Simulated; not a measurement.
# Structure of Tl₂S

Tl₂S in the cubic space group Fm3̄m; a = 7.029 Å. This is the relaxed structure, by LDA.

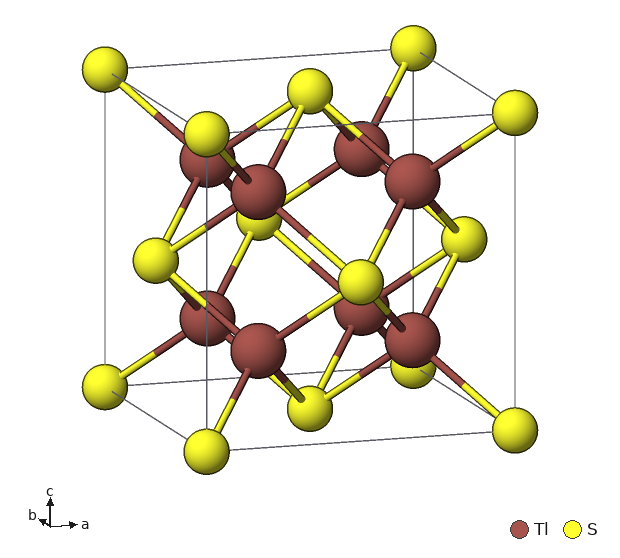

The frame is the conventional cell.

Around each Tl lie four S, at the corners of a regular tetrahedron, 3.04 Å away. The TlS₄ tetrahedra share edges and corners with one another. Each S is bound to eight Tl. Taken together, the bonds run through the whole crystal in three dimensions.

With 4 formula units in a cell of 347.3 Å³ the density is 8.43 g/cm³. The structure was constructed for the calculation and doesn't come from an experiment.

Measured cost: 5.1 s on 4 threads of AMD EPYC 7R43 (Zen 3), shared host (cell relaxation, LDA, Tl2S, 3 atoms, k-mesh 8×8×8, cutoff 420 eV).
